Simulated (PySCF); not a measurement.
# NMR shielding calculation, with input and output: C4HF2S2 (charge −1)

C4HF2S2, charge −1, SMILES Fc1cc([S-])sc1F, computed with GIAO PBE0/pcSseg-1 NMR shielding, non-relativistic, gas phase (PySCF 2.14.0).

The geometry comes from this level: GFN2-xTB. Figures and captions count atoms from 1; the log counts them from 0 in places.

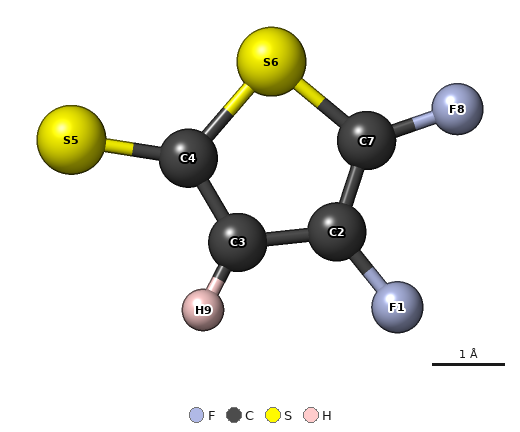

Figure 1. The input geometry (ball-and-stick view, seen at a tilt; atoms are numbered from 1 in the order of the input). Bond lengths as drawn: C–C 1.36 to 1.40 Å, C–F 1.36 Å, C–H 1.07 Å and C–S 1.67 to 1.80 Å.

## The input
```
{"job": {"kind": "nmr", "xc": "PBE0", "basis": "pcSseg-1"}, "charge": -1, "multiplicity": 1}
F     -1.715548    -1.568851    -0.185861
C     -0.810906    -0.557933    -0.073805
C      0.574243    -0.784363    -0.054765
C      1.328539     0.360064     0.065189
S      2.984724     0.525947     0.127539
S      0.225603     1.781541     0.155337
C     -1.167176     0.748337     0.028184
F     -2.422998     1.261460     0.038644
H      1.017080    -1.760208    -0.125641
```

The first line tells a small driver script what to run in PySCF; the rest is the geometry in Å.

Command:
```bash
OMP_NUM_THREADS=1 python <driver script> task.json out
```

## Output
```
coarse grid: 10384 points
cycle   1  E = -1148.2410784728  dE =  1.436e+00  |g| = 6.645e-01  |ddm| = 3.446e+00
cycle   2  E = -1148.0279885396  dE =  2.131e-01  |g| = 1.135e+00  |ddm| = 2.172e+00
cycle   3  E = -1148.3323421474  dE = -3.044e-01  |g| = 1.904e-01  |ddm| = 1.614e+00
cycle   4  E = -1148.3413207438  dE = -8.979e-03  |g| = 7.571e-02  |ddm| = 3.257e-01
cycle   5  E = -1148.3425492799  dE = -1.229e-03  |g| = 2.805e-02  |ddm| = 9.745e-02
cycle   6  E = -1148.3427249645  dE = -1.757e-04  |g| = 8.742e-03  |ddm| = 4.376e-02
cycle   7  E = -1148.3427438898  dE = -1.893e-05  |g| = 2.581e-03  |ddm| = 1.326e-02
cycle   8  E = -1148.3427455511  dE = -1.661e-06  |g| = 4.341e-04  |ddm| = 3.819e-03
final grid: 96904 points
cycle   9  E = -1148.4068653372  dE = -2.317e-05  |g| = 9.076e-03  |ddm| = 3.409e-02
cycle  10  E = -1148.4068304939  dE =  3.484e-05  |g| = 1.498e-02  |ddm| = 2.667e-02
cycle  11  E = -1148.4068842446  dE = -5.375e-05  |g| = 1.103e-03  |ddm| = 1.916e-02
cycle  12  E = -1148.4068845310  dE = -2.863e-07  |g| = 2.954e-04  |ddm| = 2.007e-03
cycle  13  E = -1148.4068845497  dE = -1.878e-08  |g| = 8.513e-05  |ddm| = 3.647e-04
cycle  14  E = -1148.4068845512  dE = -1.497e-09  |g| = 3.332e-05  |ddm| = 1.311e-04
cycle  15  E = -1148.4068845515  dE = -3.081e-10  |g| = 8.402e-06  |ddm| = 5.065e-05
```

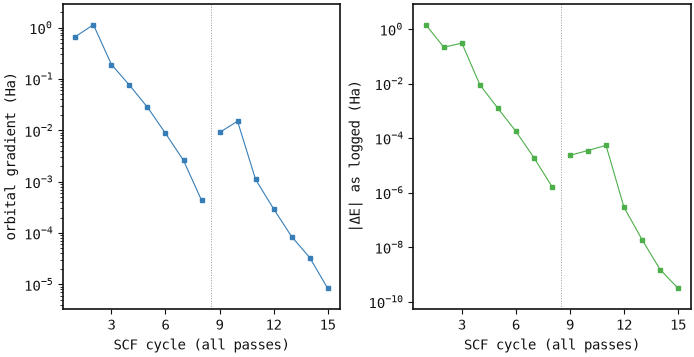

Figure 2. Convergence of the self-consistent field: orbital gradient and size of the energy change against the SCF cycle. The dotted line marks the change from a coarse to the final integration grid. The first 8 cycles use a coarse grid, the final grid takes over at cycle 9, and the field converges after 15 cycles in all.

```
converged SCF energy = -1148.4068845515

GIAO shielding tensors (ppm)
atom      isotropic    diamagn.    paramagn.     s11        s22        s33       span
  0 F      341.902     473.261    -131.360    261.412    344.413    419.880    158.469
  1 C       40.833     249.330    -208.497     -1.935     52.137     72.297     74.232
  2 C       81.181     250.890    -169.709     10.179    109.262    124.102    113.923
  3 C       13.707     259.415    -245.709    -73.969     20.445     94.644    168.613
  4 S      472.109    1056.154    -584.045    298.347    531.685    586.296    287.950
  5 S      319.766    1055.193    -735.427     57.546    423.025    478.727    421.181
  6 C       51.294     256.489    -205.195     21.424     65.629     66.829     45.405
  7 F      358.148     471.190    -113.042    309.527    352.270    412.647    103.121
  8 H       26.145      31.784      -5.639     23.591     26.602     28.242      4.650
```

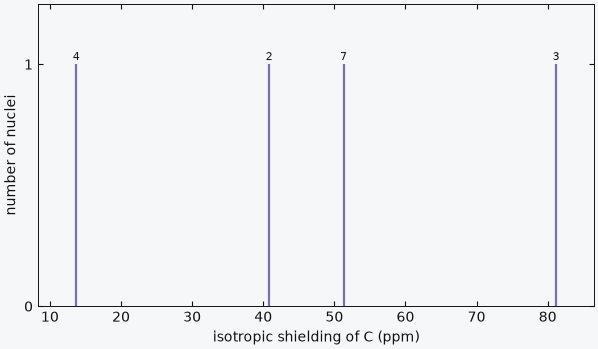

Figure 3. Isotropic shieldings of the carbon nuclei in this fixed geometry, labelled by atom number; shielding grows to the right, so chemical shift grows to the left. The least shielded is C4 (13.7 ppm), the most shielded C3 (81.2 ppm).

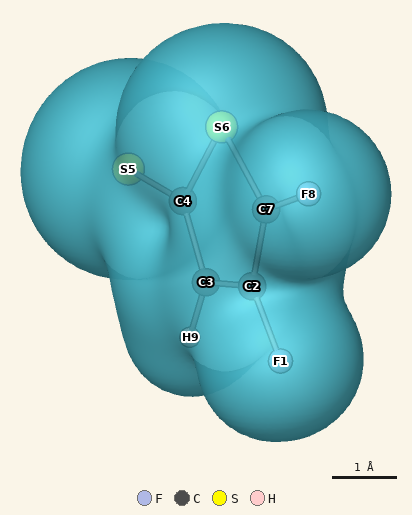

Figure 4. Isosurface of the total electron density at 0.05 e/Å³ (cyan), seen at an oblique angle. At this value the surface is in one piece. On the grid the lowest density along these lines, outside the cores, is 1.7 e/Å³ (C–F, 1.36 Å), 2.2 e/Å³ (C–C, 1.36 Å), 1.4 e/Å³ (C–S, 1.67 Å) and 1.9 e/Å³ (C–H, 1.07 Å).

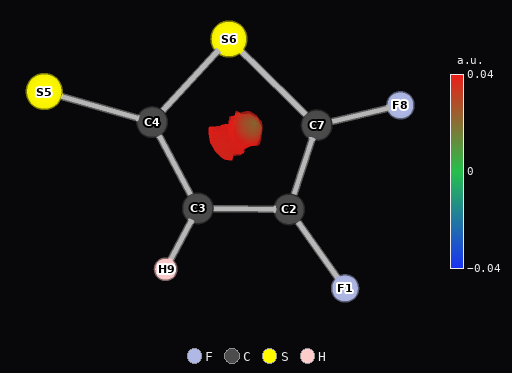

Figure 5. Non-covalent interaction (NCI) plot: the surface where the reduced density gradient is 0.6, for densities under 0.05 a.u., coloured by sign(λ₂)ρ; seen at a tilt.

## Key numbers

| quantity | value |
| --- | --- |
| outcome | converged |
| total energy | −1148.406885 hartree |
| HOMO | −0.52 eV |
| LUMO | 4.17 eV |
| isotropic shielding, F | 341.9 to 358.1 ppm |
| isotropic shielding, C | 13.7 to 81.2 ppm |
| isotropic shielding, S | 319.8 to 472.1 ppm |
| isotropic shielding, H | 26.1 ppm |
| hardware | 1 CPU thread, shared host |
| wall time | 34 s |
| peak memory | 0.74 GiB |

Hardware: one thread of Arm Neoverse N1. The machine was shared with other jobs.
